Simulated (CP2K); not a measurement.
# C2H3NO (Nitrosoethylene) at GFN1-xTB

Aim: the vertical ionisation energy of C2H3NO (Nitrosoethylene) at GFN1-xTB, from 2 runs. 

The calculation is run with CP2K 2026.2.

5 further runs of the same task are left out: 3 that didn't finish, 2 set aside as unsound or not needed.

## 1. The structure to begin with

The species is C2H3NO (7 atoms), meant as a singlet with charge 0. SMILES: `C=CN=O`. Geometry: relaxed at PBE0-D4/def2-TZVP. This is one conformer, not always the lowest.

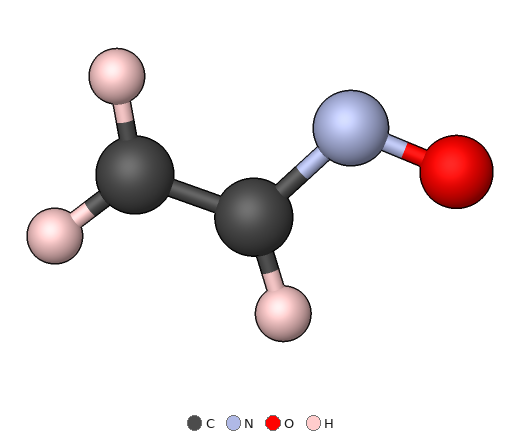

The structure, seen from a chosen angle (carbon dark grey, nitrogen light blue, oxygen red, hydrogen pink).

## 2. The energy at GFN1-xTB

Contents of qs.inp:

```
&FORCE_EVAL
 METHOD Quickstep
 &DFT
  CHARGE 0
  MULTIPLICITY 1
  &QS
   METHOD XTB
   EPS_DEFAULT 1.0E-10
   &XTB
    GFN_TYPE 1
    CHECK_ATOMIC_CHARGES F
   &END
  &END
  &POISSON
   PERIODIC NONE
   POISSON_SOLVER ANALYTIC
  &END
  &SCF
   SCF_GUESS ATOMIC
   EPS_SCF 1.0E-06
   MAX_SCF 40
   &OT ON
    MINIMIZER DIIS
    PRECONDITIONER FULL_ALL
   &END
   &OUTER_SCF
    EPS_SCF 1.0E-06
    MAX_SCF 10
   &END
  &END
  &PRINT
   &MOMENTS
    PERIODIC F
    REFERENCE COM
    MAX_MOMENT 1
   &END
   &MO_CUBES
    NLUMO 3
    NHOMO -1
    WRITE_CUBE F
   &END
   &HIRSHFELD OFF
   &END
  &END
 &END
 &SUBSYS
  &CELL
   ABC [angstrom] 10.8 14.3 12.8
   PERIODIC NONE
  &END
  &COORD
   C      5.487655     8.306620     6.035690
   C      5.310455     7.205450     6.757280
   N      5.542475     5.965470     6.105600
   O      5.366035     5.004880     6.809770
   H      5.334005     9.295120     6.449160
   H      5.795795     8.218940     4.999680
   H      5.004205     7.170510     7.800320
  &END
 &END
&END

&GLOBAL
 PROJECT qs
 RUN_TYPE ENERGY
 PRINT_LEVEL MEDIUM
&END
```

On the command line:

```sh
$ OMP_NUM_THREADS=1 cp2k.psmp qs.inp > qs.out
```

What it wrote:

```text
CP2K| version string:                                       CP2K version 2026.2
 CP2K| Input file name                                                    qs.inp

 GLOBAL| Basis set file name                                           BASIS_SET
 GLOBAL| Potential file name                                           POTENTIAL
 GLOBAL| Coordinate file name                                      __STD_INPUT__
 GLOBAL| Method name                                                        CP2K
 GLOBAL| Project name                                                         qs
 GLOBAL| Run type                                                         ENERGY
 GLOBAL| FFT library                                                       FFTW3
 GLOBAL| Diagonalization library                                       ScaLAPACK
 GLOBAL| Global print level                                               MEDIUM
 GLOBAL| Total number of message passing processes                             1
 GLOBAL| Number of threads for this process                                    1
 GLOBAL| CPU model name                                                  UNKNOWN

 CELL| Volume [angstrom^3]:                                          1976.832000
 CELL| Vector a [angstrom]:      10.800     0.000     0.000   |a| =    10.800000
 CELL| Vector b [angstrom]:       0.000    14.300     0.000   |b| =    14.300000
 CELL| Vector c [angstrom]:       0.000     0.000    12.800   |c| =    12.800000
 CELL| Angle (b,c), alpha [degree]:                                    90.000000
 CELL| Angle (a,c), beta  [degree]:                                    90.000000
 CELL| Angle (a,b), gamma [degree]:                                    90.000000
 CELL| Numerically orthorhombic:                                             YES
 CELL| Periodicity                                                          NONE

 GENERATE|  Preliminary Number of Bonds generated:                             0
 GENERATE|  Achieved consistency in connectivity generation.

 xTB| Parameter file                                             xTB1_parameters
 xTB| Basis expansion STO-NG                                                   6
 xTB| Basis expansion STO-NG for Hydrogen                                      4
 xTB| Repulsive pair potential accuracy                               0.1000E-09
 xTB| Repulsive enhancement factor                                      0.000000
 xTB| Halogen interaction potential                                            T
 xTB| Halogen interaction potential cutoff radius                         20.000
 xTB| Nonbonded interactions                                                   F
 xTB| vdW potential type:                                              DFTD3(BJ)
 xTB| D3 Dispersion: Parameter                                         dftd3.dat
 xTB| Huckel constants ks kp kd                        1.850     2.250     2.000
 xTB| Huckel constants ksp k2sh                                  2.080     2.850
 xTB| Mataga-Nishimoto exponent                                            2.000
 xTB| Repulsion potential exponent                                         1.500
 xTB| Coordination number scaling kcn(s) kcn(p) kc     0.006    -0.003    -0.005
 xTB| Electronegativity scaling                                           -0.007
 xTB| Halogen potential scaling kxr kx2                          1.300     0.440
 xTB| SCC mixer:                                                       AUTO
 xTB| tblite accuracy:                                                 1.000E+00
 xTB| tblite SCC mixer damping:                                            0.400
 xTB| tblite SCC mixer iterations:                                           250
 xTB| tblite SCC mixer memory:                                               250
 xTB| tblite SCC mixer solver:                                         GVD
 xTB| tblite SCC mixer omega0:                                         1.000E-02
 xTB| tblite SCC mixer min weight:                                     1.000E+00
 xTB| tblite SCC mixer max weight:                                     1.000E+05
 xTB| tblite SCC mixer weight factor:                                  1.000E-02

 vdW POTENTIAL|                                                   Pair Potential
 vdW POTENTIAL|          DFT-D3 (Version 3.1)
 vdW POTENTIAL|          Potential Form: S. Grimme et al, JCP 132: 154104 (2010)
 vdW POTENTIAL|          BJ Damping: S. Grimme et al, JCC 32: 1456 (2011)
 vdW POTENTIAL|          Cutoff Radius [Bohr]:                             15.00
 vdW POTENTIAL|          s6 Scaling Factor:                               1.0000
 vdW POTENTIAL|          a1 Damping Factor:                               0.6300
 vdW POTENTIAL|          s8 Scaling Factor:                               2.4000
 vdW POTENTIAL|          a2 Damping Factor:                               5.0000
 vdW POTENTIAL|          Cutoff for CN calculation:                   0.1000E-05

 ATOMIC KIND INFORMATION

  1. Atomic kind: C                                     Number of atoms:       2

     Orbital Basis Set                                             Carbon_STO-6G

       Number of orbital shell sets:                                           2
       Number of orbital shells:                                               2
       Number of primitive Cartesian functions:                               12
       Number of Cartesian basis functions:                                    4
       Number of spherical basis functions:                                    4
       Norm type:                                                              2

     AE Potential information for                                         Carbon
       Gaussian exponent of the core charge distribution:               3.373250
       Electronic configuration (s p d ...):                       2   2   0   0

  2. Atomic kind: N                                     Number of atoms:       1

     Orbital Basis Set                                           Nitrogen_STO-6G

       Number of orbital shell sets:                                           2
       Number of orbital shells:                                               2
       Number of primitive Cartesian functions:                               12
       Number of Cartesian basis functions:                                    4
       Number of spherical basis functions:                                    4
       Norm type:                                                              2

     AE Potential information for                                       Nitrogen
       Gaussian exponent of the core charge distribution:               3.555556
       Electronic configuration (s p d ...):                       2   3   0   0

  3. Atomic kind: O                                     Number of atoms:       1

     Orbital Basis Set                                             Oxygen_STO-6G

       Number of orbital shell sets:                                           2
       Number of orbital shells:                                               2
       Number of primitive Cartesian functions:                               12
       Number of Cartesian basis functions:                                    4
       Number of spherical basis functions:                                    4
       Norm type:                                                              2

     AE Potential information for                                         Oxygen
       Gaussian exponent of the core charge distribution:               3.753049
       Electronic configuration (s p d ...):                       2   4   0   0

  4. Atomic kind: H                                     Number of atoms:       3

     Orbital Basis Set                                           Hydrogen_STO-4G

       Number of orbital shell sets:                                           2
       Number of orbital shells:                                               2
       Number of primitive Cartesian functions:                               16
       Number of Cartesian basis functions:                                    2
       Number of spherical basis functions:                                    2
       Norm type:                                                              2

     AE Potential information for                                       Hydrogen
       Gaussian exponent of the core charge distribution:              12.500000
       Electronic configuration (s p d ...):                       1   0   0   0

 MOLECULE KIND INFORMATION

 All atoms are their own molecule, skipping detailed information

 TOTAL NUMBERS AND MAXIMUM NUMBERS

  Total number of            - Atomic kinds:                                   4
                             - Atoms:                                          7
                             - Shell sets:                                    14
                             - Shells:                                        14
                             - Primitive Cartesian functions:                 96
                             - Cartesian basis functions:                     22
                             - Spherical basis functions:                     22

  Maximum angular momentum of the orbital basis functions:                     1

 MODULE QUICKSTEP: ATOMIC COORDINATES IN ANGSTROM

   Atom Kind Element         X             Y             Z       Z(eff)     Mass
      1    1 C     6      5.487655      8.306620      6.035690   4.0000  12.0107
      2    1 C     6      5.310455      7.205450      6.757280   4.0000  12.0107
      3    2 N     7      5.542475      5.965470      6.105600   5.0000  14.0067
      4    3 O     8      5.366035      5.004880      6.809770   6.0000  15.9994
      5    4 H     1      5.334005      9.295120      6.449160   1.0000   1.0079
      6    4 H     1      5.795795      8.218940      4.999680   1.0000   1.0079
      7    4 H     1      5.004205      7.170510      7.800320   1.0000   1.0079

 SCF PARAMETERS         Density guess:                                    ATOMIC
                        --------------------------------------------------------
                        max_scf:                                              40
                        max_scf_history:                                       0
                        max_diis:                                              4
                        --------------------------------------------------------
                        eps_scf:                                        1.00E-06
                        eps_scf_history:                                0.00E+00
                        eps_diis:                                       0.00E+00
                        eps_eigval:                                     1.00E-05
                        --------------------------------------------------------
                        level_shift [a.u.]:                             0.000000
                        --------------------------------------------------------
                        Outer loop SCF in use
                        No variables optimised in outer loop
                        eps_scf                                         1.00E-06
                        max_scf                                               10
                        No outer loop optimization
                        step_size                                       5.00E-01

 PW_GRID| Information for grid number                                          1
 PW_GRID| Cutoff [a.u.]                                                      1.0
 PW_GRID| spherical cutoff:                                                   NO
 PW_GRID|   Bounds   1             -4       4                Points:           9
 PW_GRID|   Bounds   2             -7       7                Points:          15
 PW_GRID|   Bounds   3             -6       5                Points:          12
 PW_GRID| Volume element (a.u.^3)   8.235         Volume (a.u.^3)     13340.3238
 PW_GRID| Grid span                                                    FULLSPACE

 POISSON| Solver                                                        ANALYTIC
 POISSON| Periodicity                                                       NONE

 Extrapolation method: initial_guess

 Number of electrons:                                                         22
 Number of occupied orbitals:                                                 11
 Number of molecular orbitals:                                                11

 Number of orbital functions:                                                 22
 Number of independent orbital functions:                                     22

 SCF WAVEFUNCTION OPTIMIZATION

  ----------------------------------- OT ---------------------------------------
  Minimizer      : DIIS                : direct inversion
                                         in the iterative subspace
                                         using   7 DIIS vectors
                                         safer DIIS on
  Preconditioner : FULL_ALL            : diagonalization, state selective
  Precond_solver : DEFAULT
  stepsize       :    0.15000000                  energy_gap     :    0.08000000
  eps_taylor     :   0.10000E-15                  max_taylor     :             4
  ----------------------------------- OT ---------------------------------------

  Step     Update method      Time    Convergence         Total energy    Change
  ------------------------------------------------------------------------------
     1 OT DIIS     0.15E+00    0.0     0.15943666       -13.4140809363 -1.34E+01
     2 OT DIIS     0.15E+00    0.0     0.24987247       -12.9383821796  4.76E-01
     3 OT DIIS     0.15E+00    0.0     0.13156359       -13.4583790937 -5.20E-01
     4 OT DIIS     0.15E+00    0.0     0.04006385       -13.5596268252 -1.01E-01
     5 OT DIIS     0.15E+00    0.0     0.02462758       -13.5760122298 -1.64E-02
     6 OT DIIS     0.15E+00    0.0     0.01614352       -13.5803337593 -4.32E-03
     7 OT DIIS     0.15E+00    0.0     0.00950509       -13.5827463388 -2.41E-03
     8 OT DIIS     0.15E+00    0.0     0.00595505       -13.5835743930 -8.28E-04
     9 OT DIIS     0.15E+00    0.0     0.00130099       -13.5841265453 -5.52E-04
    10 OT DIIS     0.15E+00    0.0     0.00060325       -13.5841375449 -1.10E-05
    11 OT DIIS     0.15E+00    0.0     0.00018260       -13.5841395915 -2.05E-06
    12 OT DIIS     0.15E+00    0.0     0.00016005       -13.5841396313 -3.98E-08
    13 OT DIIS     0.15E+00    0.0     0.00000948       -13.5841397843 -1.53E-07
    14 OT DIIS     0.15E+00    0.0     0.00000676       -13.5841397853 -1.08E-09
    15 OT DIIS     0.15E+00    0.0     0.00000268       -13.5841397857 -3.75E-10
    16 OT DIIS     0.15E+00    0.0     0.00000125       -13.5841397858 -6.84E-11
    17 OT DIIS     0.15E+00    0.0     0.00000104       -13.5841397858 -1.23E-11
    18 OT DIIS     0.15E+00    0.0     0.00000036       -13.5841397858 -7.79E-12

  *** SCF run converged in    18 steps ***

  Core Hamiltonian energy:                                    -13.74484200767614
  Repulsive potential energy:                                   0.13360491670329
  Electronic energy:                                            0.02866467192860
  DFTB3 3rd order energy:                                       0.00002867433826
  Dispersion energy:                                           -0.00159604110394
  Correction for halogen bonding:                               0.00000000000000

  Total energy:                                               -13.58413978580992

  outer SCF iter =    1 RMS gradient =   0.36E-06 energy =        -13.5841397858
  outer SCF loop converged in   1 iterations or   18 steps

 MULLIKEN POPULATION ANALYSIS

  # Atom   Element   Kind        Atomic population                    Net charge
       1     C          1                 4.027094                     -0.027094
       2     C          1                 3.919552                      0.080448
       3     N          2                 4.863878                      0.136122
       4     O          3                 6.353439                     -0.353439
       5     H          4                 0.946411                      0.053589
       6     H          4                 0.945533                      0.054467
       7     H          4                 0.944094                      0.055906
 # Total charge                          22.000000                     -0.000000

 TB_DIPOLE| Dipole type                                             non-periodic
 TB_DIPOLE| Ref. Point [Bohr]      10.24966700      12.41536283      12.17366415
 TB_DIPOLE| Moment [a.u.]           0.03347429       1.40666578      -0.26766216
 TB_DIPOLE| Moment [Debye]          0.08508316       3.57538744      -0.68032929
 TB_DIPOLE| Derivative [a.u.]       0.00000000       0.00000000       0.00000000

 -------------------------------------------------------------------------------
 ----                             MULTIGRID INFO                            ----
 -------------------------------------------------------------------------------
 total grid count     :          2756              cutoff [a.u.]            1.00

 PW_GRID| Information for grid number                                          2
 PW_GRID| Cutoff [a.u.]                                                      1.0
 PW_GRID| spherical cutoff:                                                   NO
 PW_GRID|   Bounds   1             -4       4                Points:           9
 PW_GRID|   Bounds   2             -7       7                Points:          15
 PW_GRID|   Bounds   3             -6       5                Points:          12
 PW_GRID| Volume element (a.u.^3)   8.235         Volume (a.u.^3)     13340.3238
 PW_GRID| Grid span                                                    FULLSPACE

 POISSON| Solver                                                        ANALYTIC
 POISSON| Periodicity                                                       NONE

  Eigenvalues of the occupied subspace spin            1
 ---------------------------------------------
      -0.85297090     -0.72828673     -0.67605423     -0.64293424
      -0.60839688     -0.60129125     -0.59166794     -0.54722322
      -0.53126028     -0.49336637     -0.41364624
 Fermi Energy [eV] :  -11.255887

 ENERGY| Total FORCE_EVAL ( QS ) energy [hartree]            -13.584139785809921

 MEMORY| Estimated peak process memory [MiB]                                 153

 -------------------------------------------------------------------------------
 ----                             MULTIGRID INFO                            ----
 -------------------------------------------------------------------------------
 total grid count     :          6558              cutoff [a.u.]            1.00

 -------------------------------------------------------------------------------
 -                                                                             -
 -                                T I M I N G                                  -
 -                                                                             -
 -------------------------------------------------------------------------------
 SUBROUTINE                       CALLS  ASD         SELF TIME        TOTAL TIME
                                MAXIMUM       AVERAGE  MAXIMUM  AVERAGE  MAXIMUM
 CP2K                                 1  1.0    0.005    0.005    0.229    0.229
 qs_energies                          1  2.0    0.000    0.000    0.147    0.147
 scf_env_do_scf                       1  3.0    0.000    0.000    0.140    0.140
 scf_env_do_scf_inner_loop           18  4.0    0.001    0.001    0.135    0.135
 qs_scf_new_mos                      18  5.0    0.000    0.000    0.126    0.126
 qs_scf_loop_do_ot                   18  6.0    0.000    0.000    0.125    0.125
 ot_scf_mini                         18  7.0    0.000    0.000    0.120    0.120
 dbcsr_multiply_generic             421 10.1    0.007    0.007    0.114    0.114
 ot_mini                             18  8.0    0.000    0.000    0.082    0.082
 qs_init_subsys                       1  2.0    0.002    0.002    0.076    0.076
 qs_dispersion_pairpot_init           1  3.0    0.067    0.067    0.067    0.067
 qs_ot_get_derivative                18  9.0    0.000    0.000    0.064    0.064
 qs_ot_get_derivative_diag           17 10.0    0.000    0.000    0.048    0.048
 make_m2s                           842 11.1    0.003    0.003    0.047    0.047
 multiply_cannon                    421 11.1    0.019    0.019    0.032    0.032
 -------------------------------------------------------------------------------

 -------------------------------------------------------------------------------
```

Run time: 0.46 s. Hardware: 1 thread of Arm Neoverse V1, shared host.

(Continued in part 2 of 2.)
